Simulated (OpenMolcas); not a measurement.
# A workflow on BH3 (borane)

Wanted: a single-point energy (UHF/6-31G), then a single-point energy (CASSCF(2,2)/6-31G), then the energy (CASPT2(2,2)/6-31G), then a single-point energy (SC-NEVPT2(2,2)/6-31G), then a single-point energy (MRCI(2,2)/6-31G) of BH3 (borane). 

The results are computed with OpenMolcas 26.06.

### Step 1. The structure to begin with

BH3: 4 atoms, total charge 0, spin state singlet. SMILES: `B`. The B1–H3 distance was set to 2.984 Å, away from the relaxed value. At this shape a bond of the SMILES string is far longer than usual.

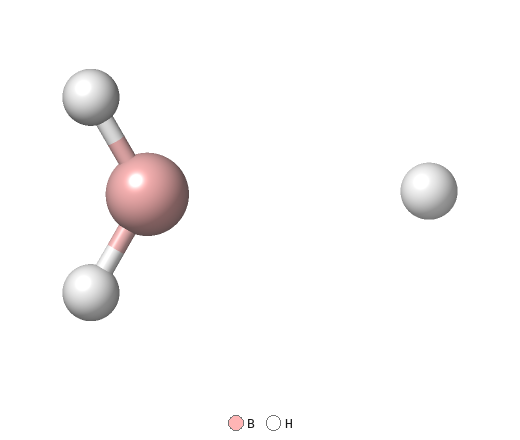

Viewed from a chosen angle; boron pink, hydrogen white.

### Step 2. A single-point energy at UHF/6-31G (run 1)

File step1.input:

```
&GATEWAY
 BasLib=$CurrDir
 Coord
 4
 angstrom
 B        0.449042       1.719918      -0.077249
 H        1.417342       2.116718       0.496651
 H       -0.276200      -1.171800       0.043000
 H       -0.229258       2.479918      -0.699049
 Basis=6-31G
 Group=NoSym

&SEWARD

&SCF
 UHF
 Scramble=0.25
 PrOrbitals=1 1
```

The basis set 6-31G is read from a file made from the Basis Set Exchange's data (not shown).

Launch:

```sh
export MOLCAS_MEM=1860
pymolcas step1.input > step1.log
```

Output:

```text
--- Start Module: gateway ---
[...]
--- Stop Module: gateway /rc=_RC_ALL_IS_WELL_ ---
--- Start Module: seward ---
[...]
      Basis functions           15
--- Stop Module: seward /rc=_RC_ALL_IS_WELL_ ---
--- Start Module: scf ---
[...]
       Convergence after  15 Iterations
[...]
::    Total SCF energy                                -26.2386963608
[...]
      Total spin, S                                     0.5968100451
[...]
      Total electronic charge=    8.000000
      Total            charge=   -0.000000
[...]
      Dipole Moment (debye):
      Origin of the operator (angstrom)=    0.4178    1.5953   -0.0721
                   X=  7.3837E-02               Y=  2.9462E-01               Z= -1.2271E-02           Total=  3.0398E-01
      Quadrupole Moment (debye*angstrom):
[...]
--- Stop Module: scf /rc=_RC_ALL_IS_WELL_ ---
[...]
```

It took 1.8 s on 1 thread of Arm Neoverse V1, shared host; peak memory 0.37 GiB.

### Step 3. A single-point energy at CASSCF(2,2)/6-31G (run 2)

File step2.input:

```
>>> EXPORT MOLCAS_PRINT=2
&GATEWAY
BasLib = $CurrDir
Coord
4
angstrom
B        0.449042       1.719918      -0.077249
H        1.417342       2.116718       0.496651
H       -0.276200      -1.171800       0.043000
H       -0.229258       2.479918      -0.699049
Basis = 6-31G
Group = NoSym
&SEWARD
&RASSCF
FileOrb = $CurrDir/step1.UnaOrb
Spin = 1
Nactel = 2 0 0
Inactive = 3
Ras2 = 2
OrbListing = Nothing
OrbAppear = Compact
```

The basis set 6-31G is read from a file made from the Basis Set Exchange's data (not shown).

Launch:

```sh
export MOLCAS_MEM=1860
pymolcas step2.input > step2.log
```

Output:

```text
--- Start Module: gateway ---
[...]
--- Stop Module: gateway /rc=_RC_ALL_IS_WELL_ ---
--- Start Module: seward ---
[...]
      Basis functions           15
--- Stop Module: seward /rc=_RC_ALL_IS_WELL_ ---
--- Start Module: rasscf ---
[...]
      Number of active orbitals                  2
[...]
      Spin quantum number                      0.0
[...]
      Active orbitals                            2
[...]
      Number of CSFs                             3
[...]
      Number of root(s) required                 1
[...]
      Convergence after  8 iterations
[...]
      printout of CI-coefficients larger than  0.05 for root  1
      energy=     -26.244959
      conf/sym  11     Coeff  Weight
             1  20  -0.84428 0.71281
             3  02   0.53590 0.28719
      Natural orbitals and occupation numbers for root  1
      sym 1:   1.425627   0.574373
      ************************************************************************************************************************
      *                                                    Final results                                                     *
[...]
::    RASSCF root number  1 Total energy:    -26.24495911
[...]
      Total electronic charge=    8.000000
      Total            charge=   -0.000000
[...]
      Dipole Moment (debye):
      Origin of the operator (angstrom)=    0.4178    1.5953   -0.0721
                   X=  1.3041E-01               Y=  5.2016E-01               Z= -2.1664E-02           Total=  5.3669E-01
      Quadrupole Moment (debye*angstrom):
[...]
--- Stop Module: rasscf /rc=_RC_ALL_IS_WELL_ ---
[...]
```

Wall time 1.6 s (1 thread of Arm Neoverse V1, shared host); peak memory 0.37 GiB.

### Step 4. The energy at CASPT2(2,2)/6-31G (run 3)

File step3.inp:

```
* BH3 CASPT2

&GATEWAY
  BasLib
  $CurrDir
  Coord
  4
  angstrom
  B        0.449042       1.719918      -0.077249
  H        1.417342       2.116718       0.496651
  H       -0.276200      -1.171800       0.043000
  H       -0.229258       2.479918      -0.699049
  Basis
  6-31G
  Group
  NoSym

&SEWARD

&RASSCF
  FileOrb
  $CurrDir/step2.RasOrb
  Spin
  1
  Nactel
  2 0 0
  Inactive
  3
  Ras2
  2
  OrbListing
  Nothing
  OrbAppear
  Compact

&CASPT2
  Imaginary
  0.1
  Frozen
  1
```

The basis set 6-31G is read from a file made from the Basis Set Exchange's data (not shown).

Launch:

```sh
export MOLCAS_MEM=1860
pymolcas step3.inp > step3.log
```

Output:

```text
--- Start Module: gateway ---
[...]
--- Stop Module: gateway /rc=_RC_ALL_IS_WELL_ ---
[...]
      Basis functions           15
[...]
--- Start Module: rasscf ---
[...]
      Number of active orbitals                  2
[...]
      Spin quantum number                      0.0
[...]
      Active orbitals                            2
[...]
      Number of CSFs                             3
[...]
      Number of root(s) required                 1
[...]
      Convergence after  4 iterations
[...]
      printout of CI-coefficients larger than  0.05 for root  1
      energy=     -26.244959
      conf/sym  11     Coeff  Weight
             1  20  -0.84428 0.71281
             3  02   0.53590 0.28719
      Natural orbitals and occupation numbers for root  1
      sym 1:   1.425626   0.574374
      ************************************************************************************************************************
      *                                                    Final results                                                     *
[...]
::    RASSCF root number  1 Total energy:    -26.24495911
[...]
      Total electronic charge=    8.000000
      Total            charge=   -0.000000
[...]
      Dipole Moment (debye):
      Origin of the operator (angstrom)=    0.4178    1.5953   -0.0721
                   X=  1.3042E-01               Y=  5.2016E-01               Z= -2.1665E-02           Total=  5.3670E-01
      Quadrupole Moment (debye*angstrom):
[...]
--- Stop Module: rasscf /rc=_RC_ALL_IS_WELL_ ---
--- Start Module: caspt2 ---
[...]
      E2 (Variational):          -0.0401291492
      Total energy:             -26.2850882581
[...]
      Reference weight:           0.98209
[...]
::    CASPT2 Root  1     Total energy:    -26.28508826
[...]
--- Stop Module: caspt2 /rc=_RC_ALL_IS_WELL_ ---
[...]
```

It took 1.8 s on 1 thread of Arm Neoverse V1, shared host; peak memory 0.37 GiB.

### Step 5. The energy at SC-NEVPT2(2,2)/6-31G (run 4)

File step4.inp:

```
&GATEWAY
 BASLIB=$CurrDir
 COORD
 4
 angstrom
 B        0.449042       1.719918      -0.077249
 H        1.417342       2.116718       0.496651
 H       -0.276200      -1.171800       0.043000
 H       -0.229258       2.479918      -0.699049
 BASIS=6-31G
 GROUP=NoSym

&SEWARD

&RASSCF
 FILEORB=$CurrDir/step2.RasOrb
 SPIN=1
 NACTEL=2 0 0
 INACTIVE=3
 RAS2=2
 ORBLISTING=Nothing
 ORBAPPEAR=Compact

&CASPT2
 SC-NEVPT2
 FROZEN=1
```

The basis set 6-31G is read from a file made from the Basis Set Exchange's data (not shown).

Launch:

```sh
export MOLCAS_MEM=1860
pymolcas step4.inp > step4.log
```

Output:

```text
--- Start Module: gateway ---
[...]
--- Stop Module: gateway /rc=_RC_ALL_IS_WELL_ ---
[...]
      Basis functions           15
[...]
--- Start Module: rasscf ---
[...]
      Number of active orbitals                  2
[...]
      Spin quantum number                      0.0
[...]
      Active orbitals                            2
[...]
      Number of CSFs                             3
[...]
      Number of root(s) required                 1
[...]
      Convergence after  4 iterations
[...]
      printout of CI-coefficients larger than  0.05 for root  1
      energy=     -26.244959
      conf/sym  11     Coeff  Weight
             1  20  -0.84428 0.71281
             3  02   0.53590 0.28719
      Natural orbitals and occupation numbers for root  1
      sym 1:   1.425626   0.574374
      ************************************************************************************************************************
      *                                                    Final results                                                     *
[...]
::    RASSCF root number  1 Total energy:    -26.24495911
[...]
      Total electronic charge=    8.000000
      Total            charge=   -0.000000
[...]
      Dipole Moment (debye):
      Origin of the operator (angstrom)=    0.4178    1.5953   -0.0721
                   X=  1.3042E-01               Y=  5.2016E-01               Z= -2.1665E-02           Total=  5.3670E-01
      Quadrupole Moment (debye*angstrom):
[...]
--- Stop Module: rasscf /rc=_RC_ALL_IS_WELL_ ---
--- Start Module: caspt2 ---
[...]
      E2 (Variational):          -0.0395146266
[...]
      E2 (Variational):          -0.0394964956
      Total energy:             -26.2844556045
[...]
      Reference weight:           0.98268
[...]
::    SC-NEVPT2 Root  1     Total energy:    -26.28445560
[...]
--- Stop Module: caspt2 /rc=_RC_ALL_IS_WELL_ ---
[...]
```

It took 1.7 s on 1 thread of Arm Neoverse V1, shared host; peak memory 0.37 GiB.

### Step 6. A single-point energy at MRCI(2,2)/6-31G (run 5)

File step5.inp:

```
* BH3 MRCI

&GATEWAY
 BasLib=$CurrDir
 Coord
 4
 angstrom
 B        0.449042       1.719918      -0.077249
 H        1.417342       2.116718       0.496651
 H       -0.276200      -1.171800       0.043000
 H       -0.229258       2.479918      -0.699049
 Basis=6-31G
 Group=NoSym

&SEWARD

&RASSCF
 FileOrb=$CurrDir/step2.RasOrb
 Spin=1
 Nactel=2 0 0
 Inactive=3
 Ras2=2
 OrbListing=Nothing
 OrbAppear=Compact

&MOTRA
 LumOrb
 Frozen=1

&GUGA
 Electrons=6
 Spin=1
 Inactive=2
 Active=2
 CIAll=1

&MRCI
 SDCI
```

The basis set 6-31G is read from a file made from the Basis Set Exchange's data (not shown).

Launch:

```sh
export MOLCAS_MEM=1860
pymolcas step5.inp > step5.log
```

Output:

```text
--- Start Module: gateway ---
[...]
--- Stop Module: gateway /rc=_RC_ALL_IS_WELL_ ---
[...]
      Basis functions           15
[...]
      Number of active orbitals                  2
[...]
      Spin quantum number                      0.0
[...]
      Active orbitals                            2
[...]
      Number of CSFs                             3
[...]
      Number of root(s) required                 1
[...]
      Convergence after  4 iterations
[...]
      printout of CI-coefficients larger than  0.05 for root  1
      energy=     -26.244959
      conf/sym  11     Coeff  Weight
             1  20  -0.84428 0.71281
             3  02   0.53590 0.28719
      Natural orbitals and occupation numbers for root  1
      sym 1:   1.425626   0.574374
      ************************************************************************************************************************
      *                                                    Final results                                                     *
[...]
::    RASSCF root number  1 Total energy:    -26.24495911
[...]
      Dipole Moment (debye):
      Origin of the operator (angstrom)=    0.4178    1.5953   -0.0721
                   X=  1.3042E-01               Y=  5.2016E-01               Z= -2.1665E-02           Total=  5.3670E-01
      Quadrupole Moment (debye*angstrom):
[...]
--- Start Module: guga ---
[...]
--- Stop Module: guga /rc=_RC_ALL_IS_WELL_ ---
[...]
       (But an ACPF correction will be computed)
       USE THE DEFAULT ACPF G-VALUE GFAC=  0.33333333333333331
[...]
                      CI ENERGY:   -26.29804792
[...]
                ACPF CORRECTION:    -0.00119631
[...]
      Total electronic charge=    8.000000
      Total            charge=    0.000000
[...]
     ACPF CORRECTION:     -0.00119631
[...]
  CI State   1     Total energy:    -26.29804792     QDav:     -0.00181491     QACPF:     -0.00119631
[...]
```

Run time: 1.7 s. Hardware: 1 thread of Arm Neoverse V1, shared host; peak memory 0.37 GiB.

### Step 7. Summary of results

| quantity | value |
| --- | --- |
| run 1, UHF/6-31G: total energy | -26.23870 Eh |
| run 1, UHF/6-31G: dipole moment | 0.30 D |
| run 1, UHF/6-31G: HOMO energy | -9.73 eV |
| run 1, UHF/6-31G: LUMO energy | 1.85 eV |
| run 1, UHF/6-31G: HOMO–LUMO gap | 11.58 eV |
| run 1, UHF/6-31G: ⟨S²⟩ | 0.953 |
| run 2, CASSCF(2,2)/6-31G: total energy | -26.24496 Eh |
| run 2, CASSCF(2,2)/6-31G: dipole moment (CASSCF density) | 0.54 D |
| run 3, CASPT2(2,2)/6-31G: total energy | -26.28509 Eh |
| run 3, CASPT2(2,2)/6-31G: dipole moment (CASSCF density) | 0.54 D |
| run 4, SC-NEVPT2(2,2)/6-31G: total energy | -26.28446 Eh |
| run 4, SC-NEVPT2(2,2)/6-31G: dipole moment (CASSCF density) | 0.54 D |
| run 5, MRCI(2,2)/6-31G: total energy | -26.29805 Eh |
| run 5, MRCI(2,2)/6-31G: dipole moment (CASSCF density) | 0.54 D |

⟨S²⟩ (run 1, UHF/6-31G) is 0.95 where a pure singlet has 0.00: the reference is spin-contaminated. Mulliken charges (run 2, CASSCF(2,2)/6-31G) run from -0.08 on H2 to +0.18 on B1. Mulliken charges (run 3, CASPT2(2,2)/6-31G) of the CASSCF density run from -0.08 on H2 to +0.18 on B1. Mulliken charges (run 4, SC-NEVPT2(2,2)/6-31G) of the CASSCF density run from -0.08 on H2 to +0.18 on B1; they depend strongly on the basis.
